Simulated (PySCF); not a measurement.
C₅H₅Cl₂NbO (NbCpOCl2)

```xyz
14

Nb    0.1955   -0.0102   -1.3298
C    -1.2420   -0.0974    0.7764
C    -0.5092    1.1081    0.7816
C     0.8770    0.7863    0.8313
C     0.9949   -0.6234    0.8520
C    -0.3158   -1.1685    0.7967
H    -2.3240   -0.1909    0.6931
H    -0.9276    2.1118    0.7284
H     1.7041    1.4954    0.8329
H     1.9263   -1.1877    0.8669
H    -0.5646   -2.2282    0.7677
O     1.7832   -0.0126   -1.9114
Cl   -0.8074    1.8269   -2.3292
Cl   -0.8098   -1.8534   -2.3133
```

Geometry: PBE0-D3(BJ)/def2-SVP; core potentials replace the inner electrons of Nb.

Computed with PySCF 2.14.0, CAM-B3LYP/def2-SVPD, SCF density, gas phase, scalar-relativistic core potentials on the heavy atoms.

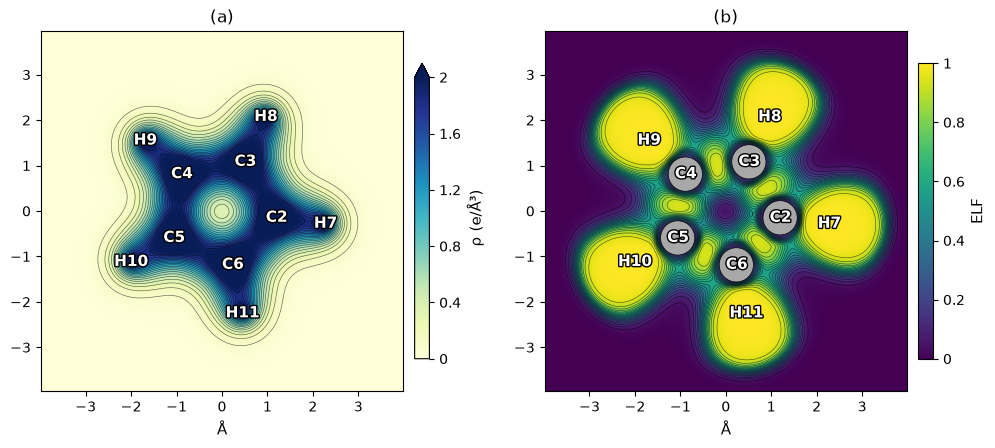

Figure 1. (a) electron density; (b) ELF on the plane of atoms C2, C3 and H8. Grey discs cover the atomic cores in the ELF map.

### Describe what can be read from this map.

- Atoms in the plane: C and H.
- C–C (1.41 Å): ρ is about 2 e/Å³ halfway; the ELF peaks at about 0.95 between the atoms, as expected for a covalent bond.
- C–H (1.09 Å): ρ is about 2 e/Å³ halfway; the ELF climbs to about 1 towards the hydrogen, as it does in any bond to H; a covalent bond by its length.

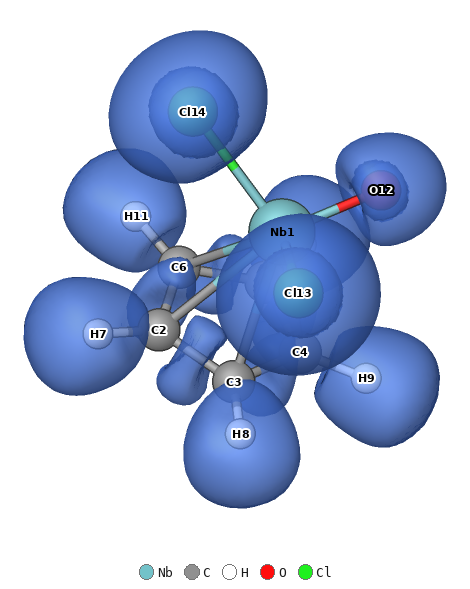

Figure 2. Isosurface of the ELF at 0.75 (blue), seen at an oblique angle. Only the valence region is drawn (cores and ρ < 0.01 e/Å³ removed).

### Describe the localisation domains.

The surface consists of five regions between bonded C–C atoms (shared pairs), five regions around hydrogen nuclei, two regions wrapped around Cl (the valence shell of each) and one region wrapped around O (its valence shell).


 Nb–O (1.69 Å): the ELF peaks at about 0.80 in the valence shell of O, 0.5 Å from its nucleus, and drops to about 0.40 between the two atoms.

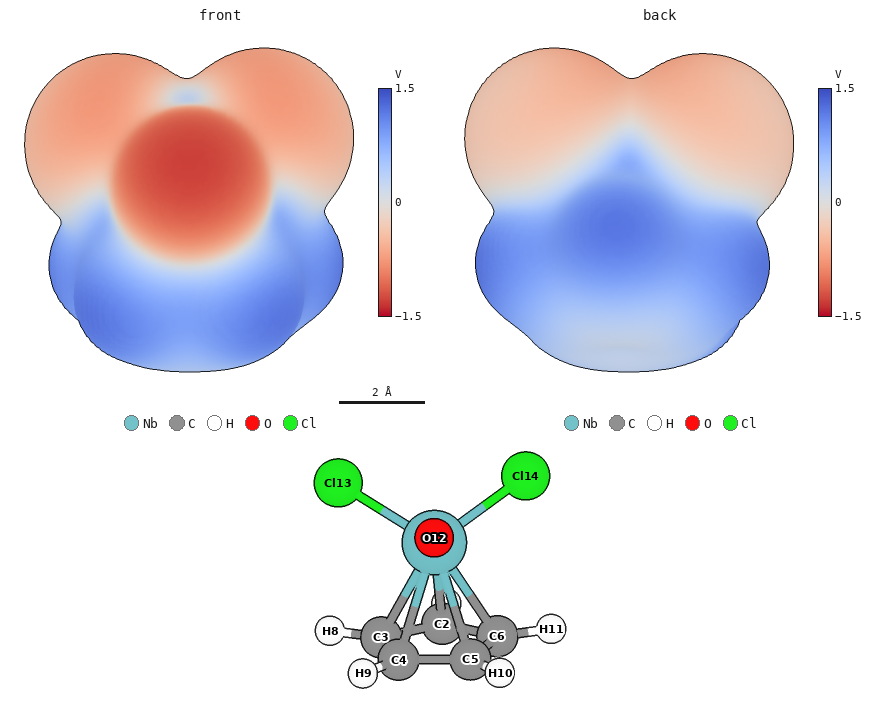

Figure 3. The electrostatic potential painted on the density surface at 0.001 e/bohr³, seen from the front and from behind; the colour scale runs from red (negative) to blue (positive). The bare structure is drawn below in the same view.

### Which sites attract a positive test charge, and which a negative one?

A positive charge is drawn to the negative regions and a negative charge to the positive ones. The most negative region (about −1.3 V) lies over O12, the most positive (about +1.2 V) over the H atoms. O12 is a likely acceptor of a hydrogen bond.

### What dipole moment does the calculation give?

Its dipole moment is 4.74 D.

Cost: the TDDFT CAM-B3LYP/def2-SVPD run behind this (14 atoms in its input) needed 2.8 min of wall time on one thread of Arm Neoverse N1, with a peak memory of 1.5 GiB. The host was shared, so the time is rough.
